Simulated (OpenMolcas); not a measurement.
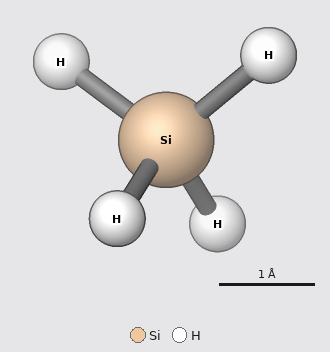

*The input geometry (ball-and-stick view, seen at a tilt).*

Bond lengths as drawn: H–Si 1.48 Å.

**SiH₄: excited-state calculation (part 1 of 2)**

SiH₄, SMILES [SiH4], computed with RASPT2/aug-cc-pVDZ (OpenMolcas 26.06).

The geometry comes from this level: PBE0-D4/def2-TZVP.

**The input**
```
&GATEWAY
Coord=geom.xyz
Basis=aug-cc-pVDZ
Group=NoSym
RICD
&SEWARD
&RASSCF
FileOrb=$CurrDir/step2.RasOrb
Spin=1
Nactel=8 1 1
Inactive=5
Ras1=4
Ras2=0
Ras3=8
CIRoot=2 2 1
OrbListing=Nothing
&CASPT2
Multistate=all
NoMultistate
```

**File geom.xyz**
```
5

Si     0.000000     0.000000    -0.000100
H      0.967600    -0.688400     0.890900
H     -1.331000     0.044900     0.656000
H     -0.105100    -0.740300    -1.282600
H      0.468500     1.383800    -0.264200
```

Launch command:
```bash
export MOLCAS_MEM=1860
pymolcas step6.input > step6.log
```

**What the program printed**
```
--- Start Module: gateway ---

                                              &GATEWAY

                       available to each process: 1.9 GB of memory, 1 thread

++    Symmetry information:
      ---------------------

                    Character Table for C1

                             E
                    a        1  x, y, xy, Rz, z, xz, Ry, yz, Rx, I
--

++    Basis set information:
      ----------------------

      Basis set label: SI.AUG-CC-PVDZ.........

      Electronic valence basis set:
      ------------------
      Associated Effective Charge  14.000000 au
      Associated Actual Charge     14.000000 au
      Nuclear Model: Point charge

      Shell  nPrim  nBasis  Cartesian Spherical Contaminant
         s      13       5        X
         p       9       4        X
         d       2       2                 X

      Basis set label: H.AUG-CC-PVDZ.........

      Electronic valence basis set:
      ------------------
      Associated Effective Charge   1.000000 au
      Associated Actual Charge      1.000000 au
      Nuclear Model: Point charge

      Shell  nPrim  nBasis  Cartesian Spherical Contaminant
         s       5       3        X
         p       2       2        X
--

++    Molecular structure info:
      -------------------------

                    ************************************************
                    **** Cartesian Coordinates / bohr, angstrom ****
                    ************************************************

     Center  Label                x              y              z                     x              y              z
        1      SI1              0.000000       0.000000      -0.000189              0.000000       0.000000      -0.000100
        2      H2               1.828499      -1.300887       1.683557              0.967600      -0.688400       0.890900
        3      H3              -2.515225       0.084849       1.239660             -1.331000       0.044900       0.656000
        4      H4              -0.198610      -1.398964      -2.423763             -0.105100      -0.740300      -1.282600
        5      H5               0.885337       2.615003      -0.499266              0.468500       1.383800      -0.264200

                    ***************************************
                    *    InterNuclear Distances / bohr    *
                    ***************************************

               1 SI1           2 H2            3 H3            4 H4            5 H5
    1 SI1      0.000000
    2 H2       2.805480        0.000000
    3 H3       2.805492        4.580966        0.000000
    4 H4       2.805398        4.581361        4.581384        0.000000
    5 H5       2.805555        4.581317        4.581415        4.581546        0.000000

                    *******************************************
                    *    InterNuclear Distances / angstrom    *
                    *******************************************

               1 SI1           2 H2            3 H3            4 H4            5 H5
    1 SI1      0.000000
    2 H2       1.484596        0.000000
    3 H3       1.484602        2.424143        0.000000
    4 H4       1.484553        2.424352        2.424364        0.000000
    5 H5       1.484636        2.424329        2.424381        2.424450        0.000000

                    **************************************
                    *    Valence Bond Angles / degree    *
                    **************************************
                          Atom centers                 Phi
                      2 H2       1 SI1      3 H3       109.46
                      2 H2       1 SI1      4 H4       109.47
                      2 H2       1 SI1      5 H5       109.47
                      3 H3       1 SI1      4 H4       109.48
                      3 H3       1 SI1      5 H5       109.47
                      4 H4       1 SI1      5 H5       109.48
--

            Nuclear Potential Energy             21.27058826 au

--- Stop Module: gateway /rc=_RC_ALL_IS_WELL_ ---

--- Start Module: seward ---

                                              &SEWARD

                       available to each process: 1.9 GB of memory, 1 thread

               SEWARD will generate:
                  Multipole Moment integrals up to order  2
                  Kinetic Energy integrals
                  Nuclear Attraction integrals (point charge)
                  One-Electron Hamiltonian integrals
                  Velocity integrals
                  Orbital angular momentum around (  0.0000   0.0000  -0.0002 )
                  Velocity quadrupole around (  0.0000   0.0000  -0.0002 )
                  RI decomposed two-electron repulsion integrals stored Cholesky style
                   - acCD auxiliary basis
                   - CD Threshold:   1.00E-04

                   Integrals are discarded if absolute value <: 1.00E-14
                   Integral cutoff threshold is set to       <: 1.00E-16

            Nuclear Potential Energy             21.27058826 au

      Basis set specifications :
      Symmetry species         a
      Basis functions           63

--- Stop Module: seward /rc=_RC_ALL_IS_WELL_ ---

--- Start Module: rasscf ---

                                              &RASSCF

                       available to each process: 1.9 GB of memory, 1 thread

      Header of the ONEINT file:
      --------------------------

      OrdInt status: non-squared

      Cartesian coordinates in angstrom:
      -----------------------------------------------------
      No.  Label        X            Y            Z
      -----------------------------------------------------
       1   SI1        0.00000000   0.00000000  -0.00010000
       2   H2         0.96760000  -0.68840000   0.89090000
       3   H3        -1.33100000   0.04490000   0.65600000
       4   H4        -0.10510000  -0.74030000  -1.28260000
       5   H5         0.46850000   1.38380000  -0.26420000
      -----------------------------------------------------
      Nuclear repulsion energy =   21.27058826

++    Wave function specifications:
      -----------------------------

      Number of closed shell electrons          10
      Number of electrons in active shells       8
      Max number of holes in RAS1 space          1
      Max nr of electrons in RAS3 space          1
      Number of inactive orbitals                5
      Number of active orbitals                 12
      Number of secondary orbitals              46
      Spin quantum number                      0.0
      State symmetry                             1
--

++    Orbital specifications:
      -----------------------

      Symmetry species                           1
                                                 a
      Frozen orbitals                            0
      Inactive orbitals                          5
      Active orbitals                           12
      RAS1 orbitals                              4
      RAS2 orbitals                              0
      RAS3 orbitals                              8
      Secondary orbitals                        46
      Deleted orbitals                           0
      Number of basis functions                 63
--

++    CI expansion specifications:
      ----------------------------

      Number of CSFs                            33
      Number of spin combinations               33
      Number of determinants                    65
      Number of root(s) required                 2
      Root chosen for geometry opt.              2
      CI roots used                              1     2
      weights                                0.500 0.500
      highest root included in the CI            2
      max. size of the explicit Hamiltonian     33
--

++    Optimization specifications:
      ----------------------------

      RASSCF algorithm: LK RI/DF
      Maximum number of macro iterations       200
      Maximum number of SX iterations          100
      Threshold for RASSCF energy            1.000E-08
      Threshold for max MO rotation          1.000E-01
      Threshold for max BLB element          1.000E-04
      Level shift parameter                  5.000E-01
      Make Quasi-Newton update
--

      The MO-coefficients are taken from the file:
      step2.RasOrb
      Title: RASSCF average (pseudo-natural) orbitals

      Total molecular charge    0.00

      ************************************************************************************************************************
      *                                            Wave function control section                                             *
      ************************************************************************************************************************

                                         RASSCF iterations: Energy and convergence statistics
                                         ----------------------------------------------------

          iter iter root      energy       change     param      element    value   shift minimum  type update hh:mm:ss
 Nr of preliminary CI iterations:   1
        1   1   26    0  -291.06914531    0.00E+00   4.12E-01*   9  13 1 -3.45E-02*  0.41   0.00    SX    NO    0:00:00
        2   1   22    0  -291.07445644   -5.31E-03*  7.92E-02    9  13 1 -3.06E-02*  0.41   0.00    SX    NO    0:00:00
        3   1   22    0  -291.07721147   -2.76E-03*  6.95E-02    9  13 1 -2.57E-02*  0.41   0.00    SX    NO    0:00:00
        4   1   23    0  -291.07911705   -1.91E-03*  6.86E-02    9  13 1 -2.14E-02*  0.41   0.00    SX    NO    0:00:00
        5   1   23    0  -291.08045448   -1.34E-03*  1.22E-01*   9  13 1 -1.76E-02*  0.41   2.50    QN   YES    0:00:00
        6   1   22    0  -291.08205892   -1.60E-03*  7.68E-02    9  13 1 -1.08E-02*  0.41   2.09    LS   YES    0:00:00
        7   1   21    0  -291.08260352   -5.45E-04*  4.45E-02    9  13 1 -6.05E-03*  0.41   1.77    LS   YES    0:00:00
        8   1   22    0  -291.08272894   -1.25E-04*  2.70E-02    8  12 1 -3.68E-03*  0.41   1.33    QN   YES    0:00:00
        9   1   21    0  -291.08287067   -1.42E-04*  3.32E-02    8  12 1 -3.57E-03*  0.41   2.50    LS   YES    0:00:00
       10   1   20    0  -291.08296832   -9.76E-05*  3.21E-02    8  12 1 -3.44E-03*  0.41   1.62    QN   YES    0:00:00
       11   1   19    0  -291.08305771   -8.94E-05*  2.61E-02    9  16 1  2.00E-03*  0.41   1.94    LS   YES    0:00:00
       12   1   19    0  -291.08308424   -2.65E-05* -1.54E-02    7  28 1 -1.74E-03*  0.41   1.14    QN   YES    0:00:00
       13   1   18    0  -291.08311585   -3.16E-05* -2.05E-02    7  20 1 -1.01E-03*  0.41   2.47    LS   YES    0:00:00
       14   1   18    0  -291.08313259   -1.67E-05* -8.87E-03    8  12 1  1.03E-03*  0.41   1.09    QN   YES    0:00:00
       15   1   18    0  -291.08314123   -8.64E-06* -1.23E-02    8  12 1  7.08E-04*  0.41   2.50    LS   YES    0:00:00
       16   1   17    0  -291.08314732   -6.09E-06* -1.15E-02    7  28 1  5.95E-04*  0.41   1.38    QN   YES    0:00:00
       17   1   17    0  -291.08315354   -6.22E-06* -1.43E-02    7  28 1  3.26E-04*  0.41   2.37    LS   YES    0:00:00
       18   1   17    0  -291.08315662   -3.07E-06* -5.69E-03    9  13 1  4.92E-04*  0.41   1.09    QN   YES    0:00:00
       19   1   17    0  -291.08316018   -3.57E-06* -8.10E-03    9  13 1  4.04E-04*  0.41   2.50    LS   YES    0:00:00
       20   1   17    0  -291.08316307   -2.89E-06*  1.10E-02    7  28 1 -3.20E-04*  0.41   1.63    QN   YES    0:00:00
       21   1   17    0  -291.08316684   -3.77E-06*  1.50E-02    7  28 1 -2.52E-04*  0.41   2.50    LS   YES    0:00:00
       22   1   17    0  -291.08316894   -2.10E-06*  7.23E-03    6  49 1  3.39E-04*  0.41   1.10    QN   YES    0:00:00
       23   1   17    0  -291.08317162   -2.67E-06*  1.02E-02    9  10 1 -2.49E-04*  0.41   2.50    LS   YES    0:00:00
       24   1   17    0  -291.08317358   -1.97E-06* -8.06E-03    7  46 1  1.94E-04*  0.41   1.43    QN   YES    0:00:00
       25   1   17    0  -291.08317553   -1.94E-06* -1.12E-02    6  10 1 -1.78E-04*  0.41   2.50    LS   YES    0:00:00
       26   1   17    0  -291.08317689   -1.36E-06*  9.91E-03    6  49 1 -2.43E-04*  0.41   1.36    QN   YES    0:00:00
       27   1   17    0  -291.08317892   -2.03E-06*  1.36E-02    7  23 1 -2.27E-04*  0.41   2.50    LS   YES    0:00:00
       28   1   17    0  -291.08318044   -1.52E-06*  1.27E-02    8  45 1  2.70E-04*  0.41   1.53    QN   YES    0:00:00
       29   1   17    0  -291.08318252   -2.08E-06*  1.72E-02    9  13 1 -2.05E-04*  0.41   2.50    LS   YES    0:00:00
       30   1   17    0  -291.08318394   -1.41E-06*  1.44E-02    7  47 1  2.69E-04*  0.41   1.37    QN   YES    0:00:00
       31   1   16    0  -291.08318599   -2.05E-06*  1.96E-02    7  23 1  2.52E-04*  0.41   2.50    LS   YES    0:00:00
       32   1   16    0  -291.08318743   -1.44E-06* -1.27E-02    7  23 1  3.60E-04*  0.41   1.42    QN   YES    0:00:00
       33   1   16    0  -291.08318894   -1.51E-06* -1.67E-02    7  23 1  2.04E-04*  0.41   2.42    LS   YES    0:00:00
       34   1   16    0  -291.08318972   -7.88E-07*  5.84E-03    7  47 1 -2.42E-04*  0.41   1.08    QN   YES    0:00:00
       35   1   16    0  -291.08319072   -1.00E-06*  8.37E-03    7  47 1 -1.54E-04*  0.41   2.50    LS   YES    0:00:00
       36   1   15    0  -291.08319147   -7.48E-07*  8.50E-03    7  23 1 -2.03E-04*  0.41   1.42    QN   YES    0:00:00
       37   1   15    0  -291.08319213   -6.61E-07*  1.20E-02    7  23 1 -1.30E-04*  0.41   2.50    LS   YES    0:00:00
       38   1   15    0  -291.08319250   -3.72E-07*  3.87E-03    7  46 1 -1.71E-04*  0.41   1.07    QN   YES    0:00:00
       39   1   15    0  -291.08319298   -4.74E-07*  5.61E-03    7  46 1 -1.02E-04*  0.41   2.50    LS   YES    0:00:00
       40   1   14    0  -291.08319330   -3.23E-07* -3.57E-03    7  23 1  1.14E-04*  0.41   1.25    QN   YES    0:00:00
       41   1   14    0  -291.08319355   -2.50E-07* -5.19E-03    8  12 1 -7.06E-05   0.41   2.50    LS   YES    0:00:00
       42   1   14    0  -291.08319371   -1.58E-07* -2.43E-03    8  45 1 -8.82E-05   0.41   1.15    QN   YES    0:00:00
       43   1   13    0  -291.08319385   -1.45E-07* -3.58E-03    8  45 1 -5.52E-05   0.41   2.50    LS   YES    0:00:00
       44   1   13    0  -291.08319394   -8.58E-08*  1.50E-03    7  23 1 -7.43E-05   0.41   1.06    QN   YES    0:00:00
       45   1   13    0  -291.08319405   -1.10E-07*  2.22E-03    9  10 1  4.77E-05   0.41   2.50    LS   YES    0:00:00
       46   1   13    0  -291.08319415   -1.02E-07*  3.69E-03    6  49 1  5.99E-05   0.41   1.91    QN   YES    0:00:00
       47   1   13    0  -291.08319427   -1.22E-07*  4.46E-03    6  49 1  5.89E-05   0.41   1.90    QN   YES    0:00:00
       48   1   13    0  -291.08319439   -1.17E-07* -3.78E-03    7  23 1  4.92E-05   0.41   1.74    QN   YES    0:00:00
       49   1   13    0  -291.08319448   -8.98E-08* -2.93E-03    6  13 1 -3.12E-05   0.41   1.74    QN   YES    0:00:00
       50   1   13    0  -291.08319455   -6.78E-08* -2.19E-03    6  49 1 -2.82E-05   0.41   1.74    QN   YES    0:00:00
       51   1   12    0  -291.08319460   -5.30E-08*  2.23E-03    8  45 1 -2.92E-05   0.41   1.80    QN   YES    0:00:00
       52   1   12    0  -291.08319465   -4.51E-08* -1.71E-03    8  45 1 -2.74E-05   0.41   1.77    QN   YES    0:00:00
       53   1   12    0  -291.08319468   -3.53E-08*  1.28E-03    7  41 1  2.29E-05   0.41   1.71    QN   YES    0:00:00
       54   1   11    0  -291.08319471   -2.43E-08*  9.59E-04    6  17 1  1.79E-05   0.41   1.66    QN   YES    0:00:00
       55   1   11    0  -291.08319472   -1.55E-08*  7.88E-04    8  45 1  1.34E-05   0.41   1.67    QN   YES    0:00:00
       56   1   10    0  -291.08319473   -1.01E-08*  6.55E-04    7  41 1 -1.23E-05   0.41   1.68    QN   YES    0:00:00
       57   1   10    0  -291.08319474   -6.80E-09  -6.41E-04    7  41 1 -1.01E-05   0.41   1.70    QN   YES    0:00:00
      Convergence after 57 iterations
       58   1   10    0  -291.08319474   -4.81E-09  -6.41E-04    8  40 1  8.10E-06   0.41   1.70    QN   YES    0:00:00
```

Timing: the OpenMolcas run behind this (5 atoms in its input) needed 42 s on one thread of Intel Xeon Platinum 8259CL (Skylake/Cascade Lake). The host was shared, so the time is rough.
